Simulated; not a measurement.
**GaSiNH₅Cl₂: geometry relaxation**

GaSiNH₅Cl₂, multiplicity 2, computed with UKS PBE/def2-SVP.

The input holds or restrains some coordinates. It belongs to a series of runs on one base structure; here: pulled along the bonds that form and break, towards end B. Figures and captions count atoms from 1; the log counts them from 0 in places.

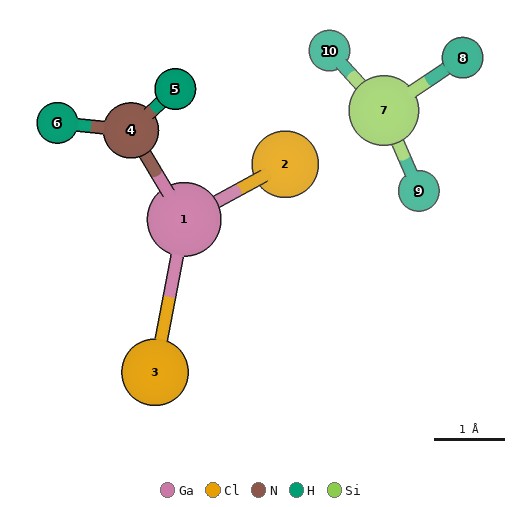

Figure 1. The input geometry (ball-and-stick view, seen at a tilt; atoms are numbered from 1 in the order of the input). Sticks mark near contacts.

Input file:
```yaml
crystal:
  periodic: [false, false, false]
  atoms:
    - { symbol: Ga, position_ang: [0.0, 0.0, 0.0] }
    - { symbol: Cl, position_ang: [0.0, 0.0, 2.49] }
    - { symbol: Cl, position_ang: [1.9398, 0.0, -1.12] }
    - { symbol: "N", position_ang: [-1.6714, 0.0, -0.965] }
    - { symbol: H, position_ang: [-2.3403, -0.8164, -0.8664] }
    - { symbol: H, position_ang: [-1.9204, 0.8164, -1.5936] }
    - { symbol: Si, position_ang: [0.0, 0.0, 4.92] }
    - { symbol: H, position_ang: [-0.7436, -1.1581, 5.4074] }
    - { symbol: H, position_ang: [1.3747, -0.0649, 5.4074] }
    - { symbol: H, position_ang: [-0.6311, 1.223, 5.4074] }
magnetization:
  spin_polarized: true
  initial_magnetization: 1
basis:
  gaussian: { orbitals: def2-SVP }
hamiltonian:
  xc: pbe
relax:
  f_tol: 0.15
  max_steps: 25
  restrain:
    - { distance: [1, 6], at: 2.13, k: 30.0 }
    - { distance: [0, 1], at: 3.44, k: 30.0 }
output:
  orbitals: {}
```

Run as:
```bash
dft run input.yaml --threads 4 --pin off --max-ram 5120MiB --backend cpu --events-out ev --progress --plain --runs-dir out
```

What the program printed:
```
The last accepted step is kept in [file] (removed where the run ends without a failure and the disk answers)
Engine: dft, aarch64-unknown-linux-gnu
Functional definition: PBE
  parameter kappa = 0.804
  parameter beta = 0.06672455060314922
  exchange = pbe_x(kappa = kappa, mu = beta*pi^2/3)
  correlation = pbe_c(beta = beta)
1403 factors; their error is unknown
mean field evaluation 1: about -86820.7512 eV, gradient 5.0e1 eV
mean field evaluation 2: about -86740.3052 eV, gradient 1.0e2 eV
mean field evaluation 4: about -86829.7283 eV, gradient 1.6e1 eV
mean field evaluation 8: about -86831.0740 eV, gradient 3.2e-1 eV
mean field evaluation 16: about -86830.9838 eV, gradient 1.1e-3 eV
mean field -86830.98375298 eV, -3190.9797967675 hartree, gradient 6.1e-5 eV, S^2 0.753392; 1 other end points of the search recorded, 0 dependent functions left out
the calculation of the forces begins
reference -86830.98380207 eV, -3190.9797985713 hartree; 46, 45 occupied and 79, 80 virtual orbitals, 1403 factors
relax step   1: F+E_penalty+E_count = -86830.98375298 eV  Δ(F+E_penalty+E_count) = +0.000e0 eV  max|allowed force component| = 1.469e0 eV/Å  E_restraint = 14.88750000 eV  max|allowed force component, restraints' pulls added| = 3.830e1 eV/Å  Δτ_max = 0.0000 Å  (46 SCF iters, accepted)
  distance Cl 1 - Si 6 = 2.4300 Å
  distance Ga 0 - Cl 1 = 2.4900 Å
these checks for a lower state are left out or cut short: starts, cluster_reference, orbital_swaps, neighbouring_geometries, increment
1403 factors; their error is unknown
mean field evaluation 32: about -86831.3061 eV, gradient 2.5e-5 eV
mean field -86831.30607958 eV, -3190.9916420515 hartree, gradient 2.5e-5 eV, S^2 0.752092; 0 other end points of the search recorded, 0 dependent functions left out
[... from here on the field's lines of each further geometry are left out, up to the last ...]
relax step   2: F+E_penalty+E_count = -86831.30607958 eV  Δ(F+E_penalty+E_count) = -3.223e-1 eV  max|allowed force component| = 1.106e0 eV/Å  E_restraint = 5.30973959 eV  max|allowed force component, restraints' pulls added| = 2.136e1 eV/Å  Δτ_max = 0.1961 Å  (36 SCF iters, accepted)
relax step   3: F+E_penalty+E_count = -86831.30798342 eV  Δ(F+E_penalty+E_count) = -1.904e-3 eV  max|allowed force component| = 1.478e0 eV/Å  E_restraint = 0.78168327 eV  max|allowed force component, restraints' pulls added| = 4.989e0 eV/Å  Δτ_max = 0.1948 Å  (37 SCF iters, accepted)
relax step   4: F+E_penalty+E_count = -86831.53385245 eV  Δ(F+E_penalty+E_count) = -2.259e-1 eV  max|allowed force component| = 8.576e-1 eV/Å  E_restraint = 0.01003433 eV  max|allowed force component, restraints' pulls added| = 8.243e-1 eV/Å  Δτ_max = 0.1950 Å  (32 SCF iters, accepted)
relax step   5: F+E_penalty+E_count = -86831.71326892 eV  Δ(F+E_penalty+E_count) = -1.794e-1 eV  max|allowed force component| = 7.576e-1 eV/Å  E_restraint = 0.00322322 eV  max|allowed force component, restraints' pulls added| = 7.576e-1 eV/Å  Δτ_max = 0.1997 Å  (36 SCF iters, accepted)
relax step   6: F+E_penalty+E_count = -86831.75966356 eV  Δ(F+E_penalty+E_count) = -4.639e-2 eV  max|allowed force component| = 1.539e0 eV/Å  E_restraint = 0.00919429 eV  max|allowed force component, restraints' pulls added| = 1.539e0 eV/Å  Δτ_max = 0.1926 Å  (38 SCF iters, accepted)
relax step   7: F+E_penalty+E_count = -86831.79083812 eV  Δ(F+E_penalty+E_count) = -3.117e-2 eV  max|allowed force component| = 1.555e0 eV/Å  E_restraint = 0.00212466 eV  max|allowed force component, restraints' pulls added| = 1.555e0 eV/Å  Δτ_max = 0.2000 Å  (33 SCF iters, accepted)
relax step   8: F+E_penalty+E_count = -86831.81930952 eV  Δ(F+E_penalty+E_count) = -2.847e-2 eV  max|allowed force component| = 3.653e-1 eV/Å  E_restraint = 0.00230105 eV  max|allowed force component, restraints' pulls added| = 3.172e-1 eV/Å  Δτ_max = 0.1999 Å  (37 SCF iters, accepted)
relax step   9: F+E_penalty+E_count = -86831.83152561 eV  Δ(F+E_penalty+E_count) = -1.222e-2 eV  max|allowed force component| = 4.085e-1 eV/Å  E_restraint = 0.00211338 eV  max|allowed force component, restraints' pulls added| = 4.085e-1 eV/Å  Δτ_max = 0.1936 Å  (33 SCF iters, accepted)
relax step  10: F+E_penalty+E_count = -86831.84508787 eV  Δ(F+E_penalty+E_count) = -1.356e-2 eV  max|allowed force component| = 3.907e-1 eV/Å  E_restraint = 0.00199155 eV  max|allowed force component, restraints' pulls added| = 2.277e-1 eV/Å  Δτ_max = 0.2000 Å  (33 SCF iters, accepted)
the calculation of the forces begins
reference -86831.84862019 eV, -3191.0115800510 hartree; 46, 45 occupied and 79, 80 virtual orbitals, 1403 factors
relax step  11: F+E_penalty+E_count = -86831.84857043 eV  Δ(F+E_penalty+E_count) = -3.483e-3 eV  max|allowed force component| = 3.812e-1 eV/Å  E_restraint = 0.00236964 eV  max|allowed force component, restraints' pulls added| = 5.444e-2 eV/Å  Δτ_max = 0.0296 Å  (32 SCF iters, accepted)
  distance Cl 1 - Si 6 = 2.1175 Å
  distance Ga 0 - Cl 1 = 3.4413 Å
```

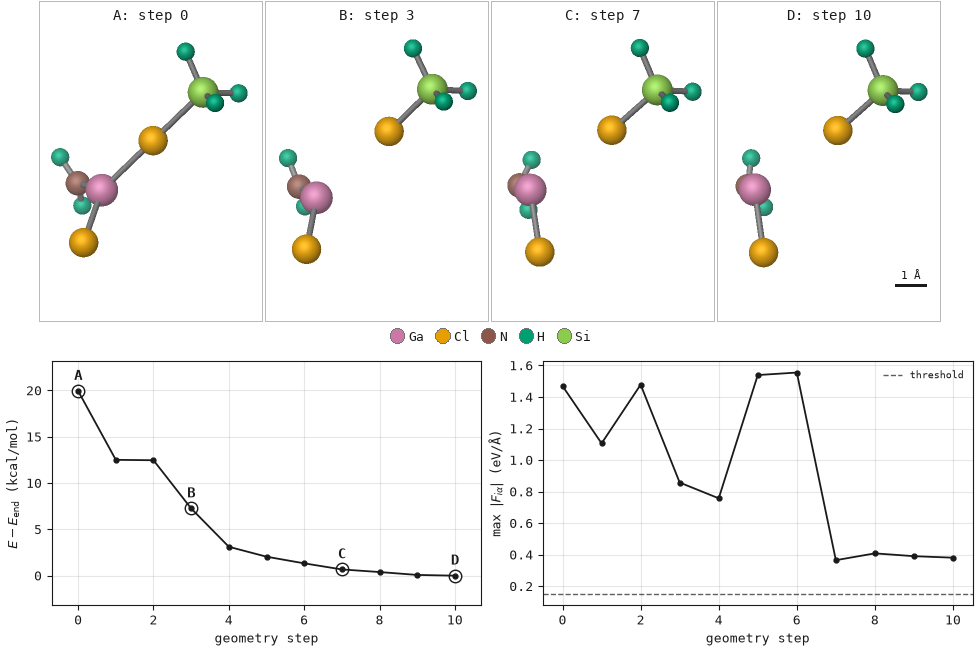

Figure 2. Frames of the restrained relaxation (ball-and-stick view, seen at a tilt) above the curves, on which the letters mark them (the first geometry is step 0 here and step 1 in the log).

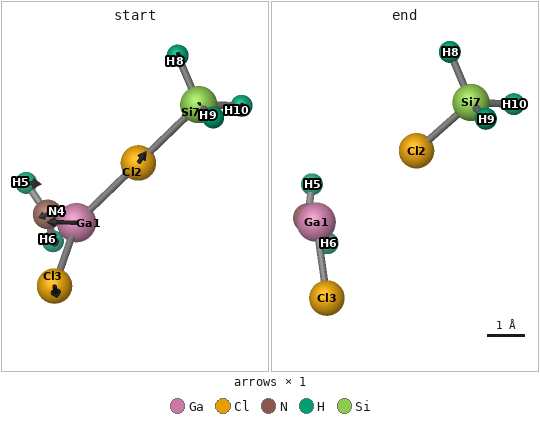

Figure 3. Before (left) and after (right) the restrained relaxation, at one scale (ball-and-stick view, seen at a tilt). The black arrows give the displacements, at true length. Over 10 geometry steps the energy falls by 19.9 kcal/mol. Largest force component: 1.5 eV/Å at the start, 0.38 eV/Å at the end. The largest move after the best rigid fit is that of Ga1, 0.85 Å. By element the largest moves are Ga 0.85 Å, Cl 0.52 Å, H 0.46 Å, N 0.29 Å, Si 0.09 Å. Distances before and after: Ga1–Cl2 2.490 → 3.441 Å, Cl2–Si7 2.430 → 2.118 Å, Ga1–N4 1.930 → 1.871 Å, Si7–H10 1.460 → 1.499 Å. Bonds break: Ga1–Cl2 (2.49 → 3.44 Å). Among the angles that change: H5–N4–H6 120.0° → 108.8°, Cl3–Ga1–N4 120.0° → 112.9°, Ga1–N4–H6 120.0° → 114.8°. (Atoms are counted from 1 in the order of the input.)

```
1403 factors; their error is unknown
mean field -86831.84857043 eV, -3191.0115782226 hartree, gradient 1.6e-5 eV, S^2 0.751955; 1 other end points of the search recorded, 0 dependent functions left out
the calculation of the forces begins
reference -86831.84862019 eV, -3191.0115800510 hartree; 46, 45 occupied and 79, 80 virtual orbitals, 1403 factors
Total energy: -86831.84862019 eV, -3191.0115800510 hartree
Atom 0 at     0.074173    -0.686950    -0.495777 Å, force    -0.018404     0.047008    -0.040332 eV/Å
Atom 1 at    -0.095600    -0.050147     2.881865 Å, force     0.005231     0.014518     0.368251 eV/Å
Atom 2 at     1.769972     0.384730    -1.426919 Å, force    -0.007707    -0.021113     0.029867 eV/Å
Atom 3 at    -1.583648    -0.161528    -1.184657 Å, force     0.022493     0.000635    -0.020354 eV/Å
Atom 4 at    -2.418954    -0.412622    -0.646060 Å, force    -0.030942    -0.048357     0.050283 eV/Å
Atom 5 at    -1.645638     0.830969    -1.448021 Å, force     0.036638     0.019571    -0.003535 eV/Å
Atom 6 at    -0.032292     0.013944     4.997450 Å, force    -0.006846    -0.017645    -0.381154 eV/Å
Atom 7 at    -0.755804    -1.188680     5.524885 Å, force     0.001686     0.002964     0.001199 eV/Å
Atom 8 at     1.402391    -0.002504     5.430992 Å, force    -0.002689     0.001175    -0.003102 eV/Å
Atom 9 at    -0.706900     1.272790     5.453442 Å, force     0.000539     0.001244    -0.001123 eV/Å
Dipole moment:    -0.492562     0.004700     0.709943 e Å
```

Trajectory as extended XYZ (Å, eV, eV/Å), 11 frames, from step=1 to step=11:
```
10
Properties=species:S:1:pos:R:3:forces:R:3 step=1 energy=-86830.98375
Ga    0.0000    0.0000    0.0000   -0.8506  -0.0994  -0.9464
Cl    0.0000    0.0000    2.4900    0.0330  -0.0335   0.8016
Cl    1.9398    0.0000   -1.1200   -0.3333   0.0983   0.2196
N    -1.6714    0.0000   -0.9650    0.4314  -0.0567   0.0778
H    -2.3403   -0.8164   -0.8664    0.6674   1.4693  -0.2230
H    -1.9204    0.8164   -1.5936    0.0592  -1.3833   0.7724
Si    0.0000    0.0000    4.9200    0.0042   0.0079  -1.0131
H    -0.7436   -1.1581    5.4074   -0.4321  -0.6701   0.1039
H     1.3747   -0.0649    5.4074    0.7887  -0.0388   0.0994
H    -0.6311    1.2230    5.4074   -0.3679   0.7064   0.1079
10
Properties=species:S:1:pos:R:3:forces:R:3 step=2 energy=-86831.30608
Ga   -0.0013   -0.0020   -0.1652   -0.6418  -0.2727   0.4254
Cl    0.0004   -0.0004    2.6861    0.0075  -0.0099   1.1062
Cl    1.9463    0.0011   -1.1262    0.5026   0.1274  -0.4347
N    -1.6772    0.0002   -0.9732   -0.0311   0.0387  -0.3880
H    -2.3372   -0.8057   -0.8679    0.3850   1.0942  -0.2125
H    -1.9230    0.8068   -1.5904   -0.2194  -0.9822   0.3696
Si    0.0000    0.0001    4.9026    0.0065   0.0050  -0.9861
H    -0.7468   -1.1631    5.4071   -0.3057  -0.4724   0.0394
H     1.3805   -0.0652    5.4071    0.5573  -0.0274   0.0379
H    -0.6339    1.2283    5.4072   -0.2611   0.4994   0.0429
10
Properties=species:S:1:pos:R:3:forces:R:3 step=3 energy=-86831.30798
Ga   -0.0032   -0.0151   -0.3435   -0.0578  -0.4545   1.4780
Cl    0.0005    0.0006    2.8809    0.0014  -0.0035  -0.6872
Cl    1.9775    0.0055   -1.1552    0.9700   0.1694  -0.7621
N    -1.6889    0.0023   -0.9946   -0.3920   0.1203  -0.5826
H    -2.3384   -0.7882   -0.8737    0.0000   0.5639  -0.1658
H    -1.9397    0.7949   -1.5956   -0.5209  -0.4005  -0.1337
Si    0.0002    0.0001    4.9358    0.0045   0.0041   0.3041
H    -0.7550   -1.1758    5.4110   -0.2309  -0.3560   0.1809
H     1.3956   -0.0659    5.4110    0.4236  -0.0207   0.1827
H    -0.6409    1.2416    5.4112   -0.1979   0.3776   0.1856
10
Properties=species:S:1:pos:R:3:forces:R:3 step=4 energy=-86831.53385
Ga    0.0139   -0.0942   -0.4527    0.2922  -0.4568   0.8576
Cl    0.0046    0.0090    2.9651   -0.0025  -0.0108   0.2770
Cl    2.0326    0.0513   -1.3366    0.0194   0.1898  -0.3063
N    -1.6733   -0.0285   -1.1606   -0.4664  -0.3973  -0.3392
H    -2.4123   -0.7091   -0.8785    0.4913   0.8243  -0.1775
H    -1.9761    0.7817   -1.7082   -0.3354  -0.1623  -0.0690
Si    0.0049   -0.0009    5.0795    0.0042   0.0060  -0.6445
H    -0.7558   -1.2052    5.5231   -0.0558  -0.0849   0.1263
H     1.4266   -0.0608    5.5254    0.1037  -0.0031   0.1343
H    -0.6574    1.2568    5.5308   -0.0507   0.0950   0.1412
10
Properties=species:S:1:pos:R:3:forces:R:3 step=5 energy=-86831.71327
Ga   -0.0031   -0.2493   -0.4133    0.3214  -0.2274   0.1346
Cl    0.0073    0.0124    3.0155   -0.0019  -0.0082   0.3343
Cl    1.9257    0.1571   -1.4679   -0.2993   0.0905   0.0603
N    -1.6380   -0.0729   -1.2593   -0.4436  -0.5627   0.0348
H    -2.4631   -0.6159   -0.9143    0.6367   0.7576  -0.2421
H    -1.8696    0.7719   -1.7906   -0.2136  -0.0628  -0.0037
Si    0.0121    0.0015    5.1309    0.0010   0.0050  -0.4871
H    -0.7416   -1.2061    5.5907   -0.0273  -0.0408   0.0513
H     1.4333   -0.0524    5.5923    0.0521   0.0000   0.0557
H    -0.6552    1.2538    5.6032   -0.0256   0.0487   0.0619
10
Properties=species:S:1:pos:R:3:forces:R:3 step=6 energy=-86831.75966
Ga   -0.0106   -0.4334   -0.4096    0.4383   0.1696  -0.3039
Cl    0.0056    0.0074    3.0199   -0.0024   0.0052   0.3195
Cl    1.8307    0.3018   -1.4913   -0.4296  -0.1362   0.2734
N    -1.6066   -0.1492   -1.3273   -1.5309  -0.6791   0.8168
H    -2.5092   -0.4533   -0.8220    1.5391   0.6842  -0.8997
H    -1.7536    0.7257   -1.8496   -0.0138  -0.0445   0.1158
Si    0.0126    0.0026    5.1327   -0.0005  -0.0062  -0.3067
H    -0.7381   -1.2054    5.6061   -0.0072  -0.0093  -0.0014
H     1.4329   -0.0484    5.6073    0.0141   0.0013  -0.0058
H    -0.6559    1.2521    5.6209   -0.0072   0.0149  -0.0079
10
Properties=species:S:1:pos:R:3:forces:R:3 step=7 energy=-86831.79084
Ga    0.0238   -0.4516   -0.4568   -0.4468  -0.0993  -0.1023
Cl   -0.0277   -0.0356    2.9491   -0.0009   0.0035   0.4348
Cl    1.8530    0.3262   -1.4058    0.0087   0.0736  -0.0975
N    -1.6684   -0.2069   -1.3226    1.5550  -0.1885  -0.3391
H    -2.4059   -0.3863   -0.6644   -0.9244  -0.0307   0.5759
H    -1.7565    0.7291   -1.7282   -0.1883   0.2389  -0.0386
Si   -0.0055    0.0005    5.0702   -0.0092   0.0064  -0.3818
H    -0.7564   -1.1962    5.5754    0.0076   0.0108  -0.0192
H     1.4199   -0.0428    5.5344   -0.0095  -0.0002  -0.0154
H    -0.6687    1.2637    5.5358    0.0079  -0.0145  -0.0168
10
Properties=species:S:1:pos:R:3:forces:R:3 step=8 energy=-86831.81931
Ga    0.0378   -0.6181   -0.4850    0.0917   0.0525   0.0681
Cl   -0.0397   -0.0834    2.9141   -0.0052   0.0236   0.3651
Cl    1.7777    0.4323   -1.3580   -0.0240  -0.0430  -0.0418
N    -1.6280   -0.2226   -1.2293   -0.3172   0.2598   0.0504
H    -2.4061   -0.2210   -0.5519    0.0894  -0.1866  -0.1043
H    -1.6863    0.6695   -1.7468    0.1664  -0.0855   0.0451
Si   -0.0157   -0.0007    5.0301    0.0027  -0.0355  -0.3653
H    -0.7479   -1.1998    5.5540   -0.0009   0.0049  -0.0004
H     1.4112   -0.0165    5.4885    0.0005   0.0035  -0.0044
H    -0.6955    1.2604    5.4715   -0.0035   0.0062  -0.0126
10
Properties=species:S:1:pos:R:3:forces:R:3 step=9 energy=-86831.83153
Ga    0.0422   -0.5496   -0.4692   -0.0229  -0.0173  -0.0341
Cl   -0.0429   -0.0553    2.9289    0.0020   0.0045   0.3902
Cl    1.8214    0.3577   -1.4256   -0.0793  -0.0006   0.0009
N    -1.6236   -0.1904   -1.2696   -0.2740   0.1753   0.2707
H    -2.4298   -0.3919   -0.6398    0.4051   0.1850  -0.4085
H    -1.7122    0.7755   -1.6436   -0.0253  -0.3471   0.1785
Si   -0.0153    0.0034    5.0472   -0.0072   0.0029  -0.3962
H    -0.7574   -1.1938    5.5624    0.0063   0.0087  -0.0033
H     1.4123   -0.0240    5.5044   -0.0091  -0.0014  -0.0027
H    -0.6871    1.2684    5.4923    0.0045  -0.0099   0.0045
10
Properties=species:S:1:pos:R:3:forces:R:3 step=10 energy=-86831.84509
Ga    0.0668   -0.6583   -0.4951    0.2281  -0.0997   0.0854
Cl   -0.0962   -0.0463    2.8864    0.0081   0.0124   0.3850
Cl    1.7729    0.3753   -1.4452   -0.0035   0.0053   0.0172
N    -1.5816   -0.1621   -1.1818   -0.0298  -0.0253  -0.1404
H    -2.4139   -0.4182   -0.6485   -0.1668  -0.0673   0.1242
H    -1.6467    0.8213   -1.4602   -0.0260   0.1840  -0.0730
Si   -0.0326    0.0130    5.0031   -0.0070  -0.0166  -0.3907
H    -0.7576   -1.1895    5.5286   -0.0010   0.0018  -0.0007
H     1.4015   -0.0072    5.4383   -0.0009   0.0023  -0.0069
H    -0.7049    1.2719    5.4618   -0.0010   0.0031  -0.0002
10
Properties=species:S:1:pos:R:3:forces:R:3 step=11 energy=-86831.84857
Ga    0.0742   -0.6869   -0.4958   -0.0184   0.0470  -0.0403
Cl   -0.0956   -0.0501    2.8819    0.0052   0.0145   0.3683
Cl    1.7700    0.3847   -1.4269   -0.0077  -0.0211   0.0299
N    -1.5836   -0.1615   -1.1847    0.0225   0.0006  -0.0204
H    -2.4190   -0.4126   -0.6461   -0.0309  -0.0484   0.0503
H    -1.6456    0.8310   -1.4480    0.0366   0.0196  -0.0035
Si   -0.0323    0.0139    4.9974   -0.0068  -0.0176  -0.3812
H    -0.7558   -1.1887    5.5249    0.0017   0.0030   0.0012
H     1.4024   -0.0025    5.4310   -0.0027   0.0012  -0.0031
H    -0.7069    1.2728    5.4534    0.0005   0.0012  -0.0011
```

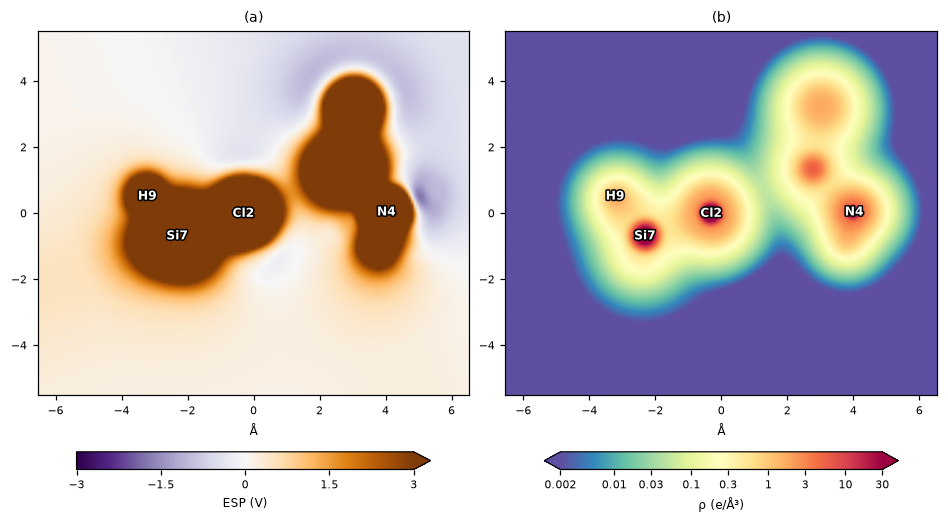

Figure 4. (a) molecular electrostatic potential; (b) electron density on the plane of atoms Cl2, Si7 and H9. Atoms in the plane: Cl, N, Si and H. Si–Cl (2.12 Å): ρ is about 0.76 e/Å³ halfway, with its minimum of 0.57 e/Å³ about 0.8 Å from Si.

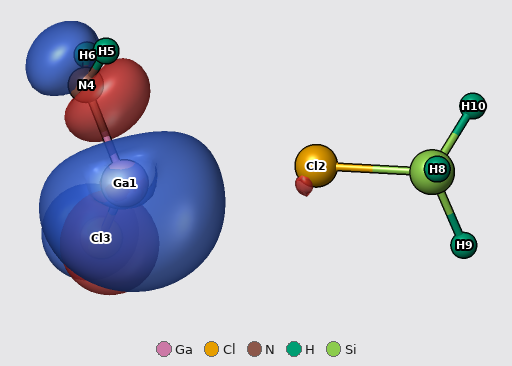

Figure 5. The HOMO (α) at ±0.1 Å⁻³ᐟ² (blue and red are the two phases), seen at a tilt. By Hirshfeld shares it lies mainly on Ga1 (60 %), Cl3 (20 %) and N4 (15 %). Its energy is −4.98 eV.

Results in brief:

- outcome: converged under the restraints of the input
- total energy: −86831.8486 eV
- mean-field energy: −86831.8486 eV
- ⟨S²⟩: 0.752
- largest force (length of the vector) at the end, held atoms and coordinates included: 0.382 eV/Å
- hardware: 4 threads of Arm Neoverse V1, 24 GiB of memory available, shared host
- wall time: 29 s (CPU time 1.8 min)
- peak memory: 0.23 GiB
